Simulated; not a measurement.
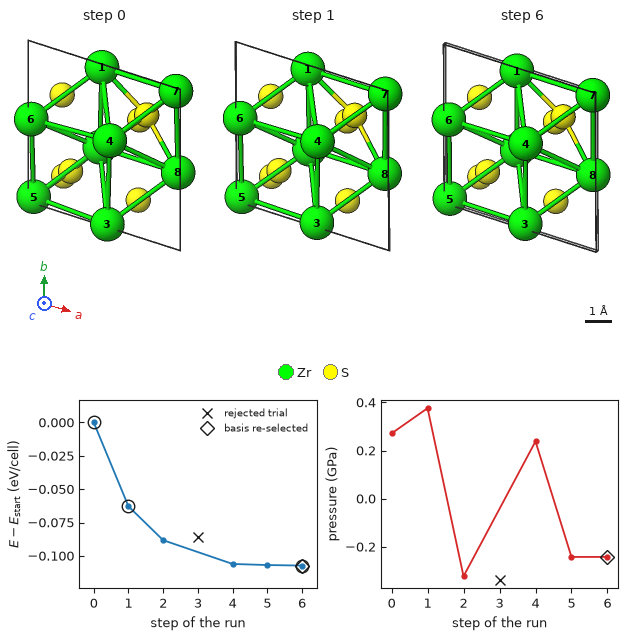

Frames of a relaxation of crystalline Zr$_{4}$S$_{3}$ (a generated structure, set up in P1) (coarse preliminary run), marked on the history of the run. The picture is a ball-and-stick view of the reduced cell, seen along the c axis. Lengths and directions refer to the drawn axes.

Case: 2 of 8 S atoms taken out at random, relaxed further on a centred mesh.

Method: DFT PBE, scalar-relativistic, plane waves, PAW.

The input:
```yaml
crystal:
  lattice:
    - [-5.0421101243, -0.0116213156, 5.3356044512]
    - [-5.0741850713, -5.0752035244, -0.0204536314]
    - [-0.0136693177, -5.0410805753, 5.3335564491]
  atoms:
    - { symbol: Zr, position: [0.485236887, 0.0196058676, 0.9707903177] }
    - { symbol: Zr, position: [0.4708476455, 0.5194830224, 0.9853881119] }
    - { symbol: Zr, position: [0.5207428776, 0.9817873489, 0.5202494989] }
    - { symbol: Zr, position: [0.5359755902, 0.4580467842, 0.5354330324] }
    - { symbol: Zr, position: [0.0360890325, 0.9580633035, 0.0353438008] }
    - { symbol: Zr, position: [0.0206354165, 0.4818273223, 0.0200529088] }
    - { symbol: Zr, position: [0.9710514659, 0.0195305873, 0.4852635062] }
    - { symbol: Zr, position: [0.9852986832, 0.519576931, 0.4707934878] }
    - { symbol: S, position: [0.2788002819, 0.7262402866, 0.278606181] }
    - { symbol: S, position: [0.233083147, 0.7705344778, 0.7227923524] }
    - { symbol: S, position: [0.2234832024, 0.270565732, 0.7321772267] }
    - { symbol: S, position: [0.7235367155, 0.7705527892, 0.2322089289] }
    - { symbol: S, position: [0.7330678745, 0.2704988096, 0.2228153918] }
    - { symbol: S, position: [0.7787398629, 0.2262407027, 0.77867906] }
  symmetry: { detect: false }
basis:
  ecutwfc: 420
kpoints:
  mp_grid: { grid: [4, 4, 4] }
hamiltonian:
  xc: pbe
scf:
  occupations: { method: gaussian, width: 0.1 }
  lower_state_search: "off"
output:
  forces: true
  stress: true
  eigenvalues: true
relax:
  adjacent_minimum: "off"
  f_tol: 0.04
  max_steps: 25
  cell: { stress_tol: 0.3 }
```

Run as
```bash
dft run input.yaml --threads 4 --pin off --max-ram 9216MiB --backend cpu --events-out ev --progress --plain --runs-dir out
```

### Describe the path.

Over 4 accepted moves (6 points after the start) the energy falls by 0.107 eV per cell of the calculation. The largest force component goes from 0.2 to 0.015 eV/Å. The pressure goes from 0.27 to −0.24 GPa. The line search rejected the trial step at point 3 of the run. At 1 point the geometry stayed and the basis and grid were re-selected for the new cell (energy shift of 0.4 meV per cell of the calculation at most each time). The largest moves relative to the cell, 0.14 Å, are those of Zr3 and Zr6. Zr6 goes roughly along [1 2 −3]. Largest moves by element: Zr 0.14 Å, S 0.07 Å. The drawn cell changes as follows: a 7.112 → 7.103 Å (−0.1 %), b 7.177 → 7.095 Å (−1.1 %), c 7.339 → 7.433 Å (+1.3 %), α 61.0° → 61.2°, β 61.0° → 61.5°; the volume changes by +0.8 %. Among the contacts that change: Zr1–Zr6 3.414 → 3.263 Å, Zr1–Zr7 3.658 → 3.554 Å, Zr3–Zr4 3.654 → 3.553 Å, Zr1–Zr7 (another image) 3.454 → 3.549 Å. Among the angles between lasting bonds that change: Zr3–S13–Zr6 159.5° → 150.9°, Zr3–S11–Zr6 159.5° → 150.9°, Zr6–S13–Zr7 81.4° → 74.9°. The space group stays Cm (No. 8). The run took 38 s on 4 threads of AMD EPYC 9R45 96-Core Processor (Zen 5), with other jobs on the host, peak memory 1.2 GiB. From step 0 to 1: Zr atoms move most (0.08 Å), volume +0.1 %, energy −62.9 meV per cell of the calculation. From step 1 to 6: Zr atoms move most (0.06 Å), volume +0.7 %, energy −44.4 meV per cell of the calculation.
